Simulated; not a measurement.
## AlH3OF2: molecular dynamics (part 1 of 3)

The run: molecular dynamics of AlH3OF2. Method and program: RKS BLYP/def2-SVP.

It belongs to a series of runs on one base structure; here: dynamics from the highest image of the converged band. Figures and captions count atoms from 1; the log counts them from 0 in places.

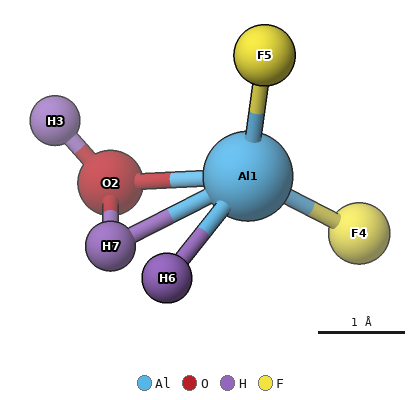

Fig. 1: The starting structure (ball-and-stick view, seen at a tilt; atoms are numbered from 1 in the order of the input). Sticks mark near contacts.

Input file:
```yaml
crystal:
  periodic: [false, false, false]
  atoms:
    - { symbol: Al, position_ang: [0.017158, 0.277566, 0.021045] }
    - { symbol: O, position_ang: [-0.014262, -0.010618, 1.849044] }
    - { symbol: H, position_ang: [-0.79895, -0.352233, 2.324826] }
    - { symbol: F, position_ang: [1.440534, -0.141828, -0.745634] }
    - { symbol: F, position_ang: [-1.450704, -0.037407, -0.719917] }
    - { symbol: H, position_ang: [0.073141, 1.890352, 0.728873] }
    - { symbol: H, position_ang: [-0.028415, 1.221467, 1.567663] }
basis:
  gaussian: { orbitals: def2-SVP }
hamiltonian:
  xc: blyp
md:
  timestep: 0.5
  n_steps: 200
  ensemble: nve
  temperature: 100.0
  initial_velocities: maxwell_boltzmann
  seed: 9191
```

Launched with:
```bash
dft run input.yaml --threads 1 --pin off --max-ram 2048MiB --backend cpu --events-out ev --progress --plain --runs-dir out
```

Log:
```
Engine: dft, aarch64-unknown-linux-gnu
Functional definition: BLYP
  parameter beta = 0.0042
  parameter a = 0.04918
  parameter b = 0.132
  parameter c = 0.2533
  parameter d = 0.349
  exchange = b88_x(beta = beta)
  correlation = lyp_c(a = a, b = b, c = c, d = d)
806 factors; their error is unknown
mean field evaluation 1: about -14112.7357 eV, gradient 7.4e1 eV
mean field evaluation 2: about -14074.1765 eV, gradient 1.6e2 eV
mean field evaluation 4: about -14121.5032 eV, gradient 9.4e0 eV
mean field evaluation 8: about -14121.6628 eV, gradient 2.0e-1 eV
mean field evaluation 16: about -14121.6201 eV, gradient 4.2e-5 eV
mean field -14121.62006908 eV, -518.9599655608 hartree, gradient 4.2e-5 eV, S^2 0.000000; 0 other end points of the search recorded, 0 dependent functions left out
the calculation of the forces begins
reference -14121.62037945 eV, -518.9599769667 hartree; 21, 21 occupied and 54, 54 virtual orbitals, 806 factors
md step     0: t =     0.00 fs  T =   100.0 K  F+E_penalty+E_count = -14121.62006908 eV  E_kin = 0.064630 eV  conserved = -14121.55543908 eV  (26 SCF iters)
these checks for a lower state are left out or cut short: starts, cluster_reference, orbital_swaps, neighbouring_geometries, increment
806 factors; their error is unknown
mean field -14121.61931223 eV, -518.9599377469 hartree, gradient 7.0e-6 eV, S^2 0.000000; 0 other end points of the search recorded, 0 dependent functions left out
the calculation of the forces begins
reference -14121.61962277 eV, -518.9599491592 hartree; 21, 21 occupied and 54, 54 virtual orbitals, 806 factors
md step     1: t =     0.50 fs  T =    98.9 K  F+E_penalty+E_count = -14121.61931223 eV  E_kin = 0.063888 eV  conserved = -14121.55542381 eV  (30 SCF iters)
[... from here on the SCF iterations and repeated set-up lines of each step are left out, up to the last step ...]
md step     2: t =     1.00 fs  T =    95.8 K  F+E_penalty+E_count = -14121.61729416 eV  E_kin = 0.061909 eV  conserved = -14121.55538483 eV  (29 SCF iters)
md step     3: t =     1.50 fs  T =    91.7 K  F+E_penalty+E_count = -14121.61462870 eV  E_kin = 0.059289 eV  conserved = -14121.55533928 eV  (30 SCF iters)
md step     4: t =     2.00 fs  T =    87.8 K  F+E_penalty+E_count = -14121.61203774 eV  E_kin = 0.056733 eV  conserved = -14121.55530435 eV  (30 SCF iters)
md step     5: t =     2.50 fs  T =    84.8 K  F+E_penalty+E_count = -14121.61007371 eV  E_kin = 0.054781 eV  conserved = -14121.55529237 eV  (30 SCF iters)
md step     6: t =     3.00 fs  T =    83.0 K  F+E_penalty+E_count = -14121.60892783 eV  E_kin = 0.053622 eV  conserved = -14121.55530613 eV  (30 SCF iters)
md step     7: t =     3.50 fs  T =    82.1 K  F+E_penalty+E_count = -14121.60838617 eV  E_kin = 0.053048 eV  conserved = -14121.55533848 eV  (29 SCF iters)
md step     8: t =     4.00 fs  T =    81.3 K  F+E_penalty+E_count = -14121.60794452 eV  E_kin = 0.052570 eV  conserved = -14121.55537423 eV  (30 SCF iters)
md step     9: t =     4.50 fs  T =    79.9 K  F+E_penalty+E_count = -14121.60704969 eV  E_kin = 0.051655 eV  conserved = -14121.55539510 eV  (30 SCF iters)
md step    10: t =     5.00 fs  T =    77.4 K  F+E_penalty+E_count = -14121.60538517 eV  E_kin = 0.049998 eV  conserved = -14121.55538739 eV  (30 SCF iters)
md step    11: t =     5.50 fs  T =    73.9 K  F+E_penalty+E_count = -14121.60307987 eV  E_kin = 0.047730 eV  conserved = -14121.55535001 eV  (30 SCF iters)
md step    12: t =     6.00 fs  T =    70.3 K  F+E_penalty+E_count = -14121.60071869 eV  E_kin = 0.045421 eV  conserved = -14121.55529781 eV  (30 SCF iters)
md step    13: t =     6.50 fs  T =    67.9 K  F+E_penalty+E_count = -14121.59910908 eV  E_kin = 0.043853 eV  conserved = -14121.55525593 eV  (29 SCF iters)
md step    14: t =     7.00 fs  T =    67.5 K  F+E_penalty+E_count = -14121.59889542 eV  E_kin = 0.043649 eV  conserved = -14121.55524593 eV  (30 SCF iters)
md step    15: t =     7.50 fs  T =    69.6 K  F+E_penalty+E_count = -14121.60023226 eV  E_kin = 0.044960 eV  conserved = -14121.55527207 eV  (29 SCF iters)
md step    16: t =     8.00 fs  T =    73.3 K  F+E_penalty+E_count = -14121.60271998 eV  E_kin = 0.047402 eV  conserved = -14121.55531827 eV  (30 SCF iters)
md step    17: t =     8.50 fs  T =    77.8 K  F+E_penalty+E_count = -14121.60564875 eV  E_kin = 0.050291 eV  conserved = -14121.55535779 eV  (27 SCF iters)
md step    18: t =     9.00 fs  T =    82.1 K  F+E_penalty+E_count = -14121.60840428 eV  E_kin = 0.053035 eV  conserved = -14121.55536962 eV  (30 SCF iters)
md step    19: t =     9.50 fs  T =    85.8 K  F+E_penalty+E_count = -14121.61080035 eV  E_kin = 0.055453 eV  conserved = -14121.55534687 eV  (29 SCF iters)
md step    20: t =    10.00 fs  T =    89.6 K  F+E_penalty+E_count = -14121.61318526 eV  E_kin = 0.057886 eV  conserved = -14121.55529913 eV  (29 SCF iters)
md step    21: t =    10.50 fs  T =    94.5 K  F+E_penalty+E_count = -14121.61630094 eV  E_kin = 0.061056 eV  conserved = -14121.55524500 eV  (28 SCF iters)
md step    22: t =    11.00 fs  T =   101.8 K  F+E_penalty+E_count = -14121.62099574 eV  E_kin = 0.065792 eV  conserved = -14121.55520361 eV  (29 SCF iters)
md step    23: t =    11.50 fs  T =   112.5 K  F+E_penalty+E_count = -14121.62792178 eV  E_kin = 0.072733 eV  conserved = -14121.55518893 eV  (29 SCF iters)
md step    24: t =    12.00 fs  T =   127.1 K  F+E_penalty+E_count = -14121.63732106 eV  E_kin = 0.082116 eV  conserved = -14121.55520490 eV  (29 SCF iters)
md step    25: t =    12.50 fs  T =   145.0 K  F+E_penalty+E_count = -14121.64896437 eV  E_kin = 0.093719 eV  conserved = -14121.55524554 eV  (29 SCF iters)
md step    26: t =    13.00 fs  T =   165.5 K  F+E_penalty+E_count = -14121.66225228 eV  E_kin = 0.106956 eV  conserved = -14121.55529677 eV  (29 SCF iters)
md step    27: t =    13.50 fs  T =   187.4 K  F+E_penalty+E_count = -14121.67644458 eV  E_kin = 0.121103 eV  conserved = -14121.55534140 eV  (28 SCF iters)
md step    28: t =    14.00 fs  T =   209.8 K  F+E_penalty+E_count = -14121.69093617 eV  E_kin = 0.135570 eV  conserved = -14121.55536635 eV  (29 SCF iters)
md step    29: t =    14.50 fs  T =   232.2 K  F+E_penalty+E_count = -14121.70546379 eV  E_kin = 0.150094 eV  conserved = -14121.55536936 eV  (26 SCF iters)
md step    30: t =    15.00 fs  T =   255.0 K  F+E_penalty+E_count = -14121.72014113 eV  E_kin = 0.164781 eV  conserved = -14121.55536049 eV  (27 SCF iters)
md step    31: t =    15.50 fs  T =   278.4 K  F+E_penalty+E_count = -14121.73530579 eV  E_kin = 0.179953 eV  conserved = -14121.55535316 eV  (28 SCF iters)
md step    32: t =    16.00 fs  T =   303.2 K  F+E_penalty+E_count = -14121.75130003 eV  E_kin = 0.195947 eV  conserved = -14121.55535337 eV  (28 SCF iters)
md step    33: t =    16.50 fs  T =   329.6 K  F+E_penalty+E_count = -14121.76836345 eV  E_kin = 0.213011 eV  conserved = -14121.55535291 eV  (28 SCF iters)
md step    34: t =    17.00 fs  T =   358.0 K  F+E_penalty+E_count = -14121.78672154 eV  E_kin = 0.231382 eV  conserved = -14121.55534001 eV  (28 SCF iters)
md step    35: t =    17.50 fs  T =   389.0 K  F+E_penalty+E_count = -14121.80672400 eV  E_kin = 0.251406 eV  conserved = -14121.55531770 eV  (28 SCF iters)
md step    36: t =    18.00 fs  T =   423.1 K  F+E_penalty+E_count = -14121.82877888 eV  E_kin = 0.273470 eV  conserved = -14121.55530923 eV  (28 SCF iters)
md step    37: t =    18.50 fs  T =   460.6 K  F+E_penalty+E_count = -14121.85301259 eV  E_kin = 0.297672 eV  conserved = -14121.55534023 eV  (27 SCF iters)
md step    38: t =    19.00 fs  T =   500.5 K  F+E_penalty+E_count = -14121.87891494 eV  E_kin = 0.323502 eV  conserved = -14121.55541254 eV  (27 SCF iters)
md step    39: t =    19.50 fs  T =   541.3 K  F+E_penalty+E_count = -14121.90533270 eV  E_kin = 0.349834 eV  conserved = -14121.55549857 eV  (28 SCF iters)
md step    40: t =    20.00 fs  T =   580.7 K  F+E_penalty+E_count = -14121.93089264 eV  E_kin = 0.375332 eV  conserved = -14121.55556076 eV  (28 SCF iters)
md step    41: t =    20.50 fs  T =   617.4 K  F+E_penalty+E_count = -14121.95457168 eV  E_kin = 0.398995 eV  conserved = -14121.55557696 eV  (27 SCF iters)
md step    42: t =    21.00 fs  T =   650.6 K  F+E_penalty+E_count = -14121.97604855 eV  E_kin = 0.420499 eV  conserved = -14121.55554944 eV  (28 SCF iters)
md step    43: t =    21.50 fs  T =   681.1 K  F+E_penalty+E_count = -14121.99569014 eV  E_kin = 0.440193 eV  conserved = -14121.55549699 eV  (28 SCF iters)
md step    44: t =    22.00 fs  T =   709.9 K  F+E_penalty+E_count = -14122.01427286 eV  E_kin = 0.458829 eV  conserved = -14121.55544357 eV  (28 SCF iters)
md step    45: t =    22.50 fs  T =   738.4 K  F+E_penalty+E_count = -14122.03261555 eV  E_kin = 0.477205 eV  conserved = -14121.55541032 eV  (27 SCF iters)
md step    46: t =    23.00 fs  T =   767.2 K  F+E_penalty+E_count = -14122.05124089 eV  E_kin = 0.495826 eV  conserved = -14121.55541500 eV  (28 SCF iters)
md step    47: t =    23.50 fs  T =   796.3 K  F+E_penalty+E_count = -14122.07009410 eV  E_kin = 0.514624 eV  conserved = -14121.55547025 eV  (28 SCF iters)
md step    48: t =    24.00 fs  T =   824.4 K  F+E_penalty+E_count = -14122.08836202 eV  E_kin = 0.532788 eV  conserved = -14121.55557406 eV  (28 SCF iters)
md step    49: t =    24.50 fs  T =   849.2 K  F+E_penalty+E_count = -14122.10454332 eV  E_kin = 0.548850 eV  conserved = -14121.55569354 eV  (28 SCF iters)
md step    50: t =    25.00 fs  T =   868.4 K  F+E_penalty+E_count = -14122.11698638 eV  E_kin = 0.561224 eV  conserved = -14121.55576220 eV  (28 SCF iters)
md step    51: t =    25.50 fs  T =   880.7 K  F+E_penalty+E_count = -14122.12488949 eV  E_kin = 0.569174 eV  conserved = -14121.55571510 eV  (28 SCF iters)
md step    52: t =    26.00 fs  T =   887.6 K  F+E_penalty+E_count = -14122.12920210 eV  E_kin = 0.573645 eV  conserved = -14121.55555673 eV  (28 SCF iters)
md step    53: t =    26.50 fs  T =   892.9 K  F+E_penalty+E_count = -14122.13245497 eV  E_kin = 0.577061 eV  conserved = -14121.55539372 eV  (28 SCF iters)
md step    54: t =    27.00 fs  T =   900.1 K  F+E_penalty+E_count = -14122.13712660 eV  E_kin = 0.581764 eV  conserved = -14121.55536271 eV  (28 SCF iters)
md step    55: t =    27.50 fs  T =   910.1 K  F+E_penalty+E_count = -14122.14366442 eV  E_kin = 0.588170 eV  conserved = -14121.55549475 eV  (28 SCF iters)
md step    56: t =    28.00 fs  T =   919.7 K  F+E_penalty+E_count = -14122.15005266 eV  E_kin = 0.594372 eV  conserved = -14121.55568050 eV  (27 SCF iters)
md step    57: t =    28.50 fs  T =   924.7 K  F+E_penalty+E_count = -14122.15342480 eV  E_kin = 0.597649 eV  conserved = -14121.55577604 eV  (26 SCF iters)
md step    58: t =    29.00 fs  T =   922.9 K  F+E_penalty+E_count = -14122.15221669 eV  E_kin = 0.596494 eV  conserved = -14121.55572289 eV  (27 SCF iters)
md step    59: t =    29.50 fs  T =   915.3 K  F+E_penalty+E_count = -14122.14711524 eV  E_kin = 0.591550 eV  conserved = -14121.55556536 eV  (27 SCF iters)
md step    60: t =    30.00 fs  T =   905.2 K  F+E_penalty+E_count = -14122.14045436 eV  E_kin = 0.585061 eV  conserved = -14121.55539368 eV  (28 SCF iters)
md step    61: t =    30.50 fs  T =   896.7 K  F+E_penalty+E_count = -14122.13485276 eV  E_kin = 0.579568 eV  conserved = -14121.55528455 eV  (27 SCF iters)
md step    62: t =    31.00 fs  T =   892.3 K  F+E_penalty+E_count = -14122.13199666 eV  E_kin = 0.576721 eV  conserved = -14121.55527540 eV  (27 SCF iters)
md step    63: t =    31.50 fs  T =   892.3 K  F+E_penalty+E_count = -14122.13202303 eV  E_kin = 0.576661 eV  conserved = -14121.55536178 eV  (28 SCF iters)
md step    64: t =    32.00 fs  T =   894.4 K  F+E_penalty+E_count = -14122.13358096 eV  E_kin = 0.578078 eV  conserved = -14121.55550304 eV  (27 SCF iters)
md step    65: t =    32.50 fs  T =   895.7 K  F+E_penalty+E_count = -14122.13449534 eV  E_kin = 0.578867 eV  conserved = -14121.55562833 eV  (28 SCF iters)
md step    66: t =    33.00 fs  T =   893.2 K  F+E_penalty+E_count = -14122.13290645 eV  E_kin = 0.577253 eV  conserved = -14121.55565355 eV  (26 SCF iters)
md step    67: t =    33.50 fs  T =   886.6 K  F+E_penalty+E_count = -14122.12856303 eV  E_kin = 0.573036 eV  conserved = -14121.55552724 eV  (26 SCF iters)
md step    68: t =    34.00 fs  T =   879.2 K  F+E_penalty+E_count = -14122.12352598 eV  E_kin = 0.568230 eV  conserved = -14121.55529599 eV  (26 SCF iters)
md step    69: t =    34.50 fs  T =   876.1 K  F+E_penalty+E_count = -14122.12135383 eV  E_kin = 0.566237 eV  conserved = -14121.55511722 eV  (26 SCF iters)
md step    70: t =    35.00 fs  T =   881.3 K  F+E_penalty+E_count = -14122.12472013 eV  E_kin = 0.569576 eV  conserved = -14121.55514384 eV  (27 SCF iters)
md step    71: t =    35.50 fs  T =   894.0 K  F+E_penalty+E_count = -14122.13318250 eV  E_kin = 0.577812 eV  conserved = -14121.55537004 eV  (28 SCF iters)
md step    72: t =    36.00 fs  T =   909.3 K  F+E_penalty+E_count = -14122.14329273 eV  E_kin = 0.587668 eV  conserved = -14121.55562454 eV  (26 SCF iters)
md step    73: t =    36.50 fs  T =   921.2 K  F+E_penalty+E_count = -14122.15112196 eV  E_kin = 0.595391 eV  conserved = -14121.55573099 eV  (26 SCF iters)
md step    74: t =    37.00 fs  T =   927.3 K  F+E_penalty+E_count = -14122.15492601 eV  E_kin = 0.599283 eV  conserved = -14121.55564296 eV  (26 SCF iters)
md step    75: t =    37.50 fs  T =   929.1 K  F+E_penalty+E_count = -14122.15592907 eV  E_kin = 0.600487 eV  conserved = -14121.55544163 eV  (27 SCF iters)
md step    76: t =    38.00 fs  T =   931.3 K  F+E_penalty+E_count = -14122.15716301 eV  E_kin = 0.601912 eV  conserved = -14121.55525109 eV  (28 SCF iters)
md step    77: t =    38.50 fs  T =   938.3 K  F+E_penalty+E_count = -14122.16156218 eV  E_kin = 0.606395 eV  conserved = -14121.55516754 eV  (27 SCF iters)
md step    78: t =    39.00 fs  T =   951.9 K  F+E_penalty+E_count = -14122.17042471 eV  E_kin = 0.615194 eV  conserved = -14121.55523028 eV  (27 SCF iters)
md step    79: t =    39.50 fs  T =   970.7 K  F+E_penalty+E_count = -14122.18276211 eV  E_kin = 0.627344 eV  conserved = -14121.55541833 eV  (28 SCF iters)
md step    80: t =    40.00 fs  T =   990.2 K  F+E_penalty+E_count = -14122.19563391 eV  E_kin = 0.639978 eV  conserved = -14121.55565621 eV  (28 SCF iters)
md step    81: t =    40.50 fs  T =  1005.0 K  F+E_penalty+E_count = -14122.20536914 eV  E_kin = 0.649540 eV  conserved = -14121.55582957 eV  (28 SCF iters)
md step    82: t =    41.00 fs  T =  1011.2 K  F+E_penalty+E_count = -14122.20937380 eV  E_kin = 0.653546 eV  conserved = -14121.55582739 eV  (28 SCF iters)
md step    83: t =    41.50 fs  T =  1009.1 K  F+E_penalty+E_count = -14122.20780844 eV  E_kin = 0.652191 eV  conserved = -14121.55561761 eV  (27 SCF iters)
md step    84: t =    42.00 fs  T =  1003.6 K  F+E_penalty+E_count = -14122.20396768 eV  E_kin = 0.648652 eV  conserved = -14121.55531563 eV  (27 SCF iters)
md step    85: t =    42.50 fs  T =  1001.6 K  F+E_penalty+E_count = -14122.20244871 eV  E_kin = 0.647307 eV  conserved = -14121.55514138 eV  (27 SCF iters)
md step    86: t =    43.00 fs  T =  1006.7 K  F+E_penalty+E_count = -14122.20585923 eV  E_kin = 0.650618 eV  conserved = -14121.55524104 eV  (27 SCF iters)
md step    87: t =    43.50 fs  T =  1016.8 K  F+E_penalty+E_count = -14122.21268579 eV  E_kin = 0.657146 eV  conserved = -14121.55554002 eV  (27 SCF iters)
md step    88: t =    44.00 fs  T =  1025.2 K  F+E_penalty+E_count = -14122.21839291 eV  E_kin = 0.662581 eV  conserved = -14121.55581213 eV  (27 SCF iters)
md step    89: t =    44.50 fs  T =  1025.7 K  F+E_penalty+E_count = -14122.21877389 eV  E_kin = 0.662893 eV  conserved = -14121.55588087 eV  (27 SCF iters)
md step    90: t =    45.00 fs  T =  1016.4 K  F+E_penalty+E_count = -14122.21265301 eV  E_kin = 0.656921 eV  conserved = -14121.55573233 eV  (27 SCF iters)
md step    91: t =    45.50 fs  T =  1000.7 K  F+E_penalty+E_count = -14122.20221243 eV  E_kin = 0.646739 eV  conserved = -14121.55547386 eV  (27 SCF iters)
md step    92: t =    46.00 fs  T =   984.3 K  F+E_penalty+E_count = -14122.19141298 eV  E_kin = 0.636172 eV  conserved = -14121.55524112 eV  (27 SCF iters)
md step    93: t =    46.50 fs  T =   972.8 K  F+E_penalty+E_count = -14122.18387969 eV  E_kin = 0.628746 eV  conserved = -14121.55513395 eV  (27 SCF iters)
md step    94: t =    47.00 fs  T =   968.7 K  F+E_penalty+E_count = -14122.18129402 eV  E_kin = 0.626102 eV  conserved = -14121.55519170 eV  (27 SCF iters)
md step    95: t =    47.50 fs  T =   970.7 K  F+E_penalty+E_count = -14122.18274906 eV  E_kin = 0.627361 eV  conserved = -14121.55538791 eV  (27 SCF iters)
md step    96: t =    48.00 fs  T =   974.1 K  F+E_penalty+E_count = -14122.18518590 eV  E_kin = 0.629553 eV  conserved = -14121.55563241 eV  (28 SCF iters)
md step    97: t =    48.50 fs  T =   973.3 K  F+E_penalty+E_count = -14122.18484976 eV  E_kin = 0.629058 eV  conserved = -14121.55579144 eV  (26 SCF iters)
md step    98: t =    49.00 fs  T =   964.9 K  F+E_penalty+E_count = -14122.17938346 eV  E_kin = 0.623637 eV  conserved = -14121.55574695 eV  (28 SCF iters)
md step    99: t =    49.50 fs  T =   950.2 K  F+E_penalty+E_count = -14122.16958060 eV  E_kin = 0.614089 eV  conserved = -14121.55549148 eV  (27 SCF iters)
md step   100: t =    50.00 fs  T =   934.9 K  F+E_penalty+E_count = -14122.15938562 eV  E_kin = 0.604202 eV  conserved = -14121.55518335 eV  (27 SCF iters)
md step   101: t =    50.50 fs  T =   925.9 K  F+E_penalty+E_count = -14122.15345889 eV  E_kin = 0.598407 eV  conserved = -14121.55505143 eV  (27 SCF iters)
md step   102: t =    51.00 fs  T =   926.2 K  F+E_penalty+E_count = -14122.15378596 eV  E_kin = 0.598593 eV  conserved = -14121.55519329 eV  (27 SCF iters)
md step   103: t =    51.50 fs  T =   932.6 K  F+E_penalty+E_count = -14122.15824639 eV  E_kin = 0.602762 eV  conserved = -14121.55548421 eV  (27 SCF iters)
md step   104: t =    52.00 fs  T =   938.8 K  F+E_penalty+E_count = -14122.16242554 eV  E_kin = 0.606717 eV  conserved = -14121.55570857 eV  (27 SCF iters)
md step   105: t =    52.50 fs  T =   939.3 K  F+E_penalty+E_count = -14122.16283205 eV  E_kin = 0.607091 eV  conserved = -14121.55574131 eV  (28 SCF iters)
md step   106: t =    53.00 fs  T =   933.4 K  F+E_penalty+E_count = -14122.15886296 eV  E_kin = 0.603261 eV  conserved = -14121.55560215 eV  (28 SCF iters)
md step   107: t =    53.50 fs  T =   924.1 K  F+E_penalty+E_count = -14122.15260777 eV  E_kin = 0.597214 eV  conserved = -14121.55539367 eV  (28 SCF iters)
```

The BLYP/def2-SVP dynamics run behind this (7 atoms in its input) needed 5.3 min on one thread of Arm Neoverse V2, with a peak memory of 0.14 GiB. The host was shared, and the program was a development build.
